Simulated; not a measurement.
# Charge states of Ga_Mg in MgS

Ga on a Mg site (Ga_Mg) in MgS (F4̄3m), in a supercell of 54 atoms. The energies are r²SCAN results of an electronic-structure code. Formation energies are given with chemical potentials of the pure elements. For Mg that is the Mg-rich limit. Other conditions shift all charge states alike, by an amount that depends on the compounds of Ga too. Each straight piece belongs to one charge state, whose charge is the slope; dots mark the transition levels.

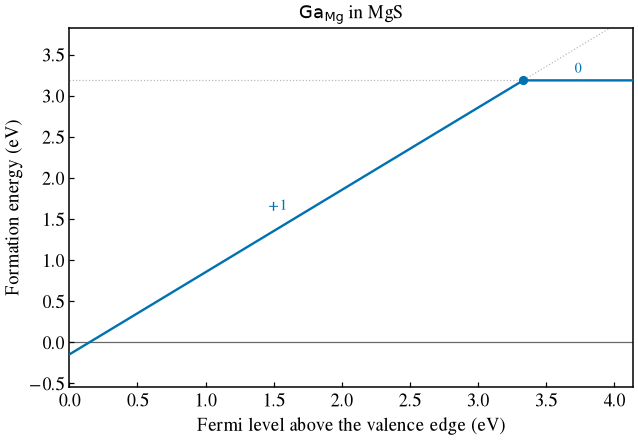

## Questions

1. Which charge state is the lowest with the Fermi level 1.7 eV above the valence edge, and what does the defect cost there?
2. Where is the level ε(+1/0)?
3. Does it act as a donor or an acceptor when the Fermi level is in the middle of the gap?

## Answers

1. +1, at 1.55 eV.
2. 3.33 eV above the valence edge, which is 0.81 eV below the conduction edge.
3. As a donor: it is positively charged.

Where a line runs below zero the crystal would take up the defect until the Fermi level has moved. Charge states from +1 to 0 were run. The corrections for finite cell size reach 0.31 eV. The gap is 4.14 eV in r²SCAN, as a rule still less than the measured one. Ga is taken from the pure element. If one of its compounds is more stable under these conditions, the defect costs more, by the same amount in every charge state. Whether MgS takes this structure at room conditions isn't tested here.

Unless a measurement is named, the values are calculated.

Measured cost of this study's runs, whether or not they are used above, all on 4 threads of Arm Neoverse V2, shared host:

| run | level | formula | atoms | charge | k-mesh | cutoff | wall time |
| --- | --- | --- | --- | --- | --- | --- | --- |
| relaxation of atoms | r2SCAN, spin-polarised | Mg26GaS27 | 54 | 0 | 1×1×1 | 500 eV | 4.8 min |
| relaxation of atoms | r2SCAN | Mg26GaS27 | 54 | +1 | 1×1×1 | 500 eV | 2.1 min |
| relaxation of atoms and bands | r2SCAN | MgS | 2 | 0 | 3×3×3 | 500 eV | 3.5 s |
| SCF and fields at the nuclei, from a saved state | r2SCAN, spin-polarised | Mg26GaS27 | 54 | 0 | 2×2×2 | 500 eV | 7.4 min |
| SCF, from a saved state | r2SCAN | Mg26GaS27 | 54 | +1 | 2×2×2 | 500 eV | 2.9 min |
| SCF, from a saved state | r2SCAN, spin-polarised | Mg26GaS27 | 54 | 0 | 2×2×2 | 500 eV | 7.8 min |
| SCF and bands | r2SCAN | MgS | 2 | 0 | 6×6×6 | 500 eV | 3.7 s |
| place-levels (post-processing) | r2SCAN | Mg26GaS27 | 54 | 0 | – | – | 0.18 s |

Each time is that of one step. Some steps read the files of earlier runs, which need not all be listed here.
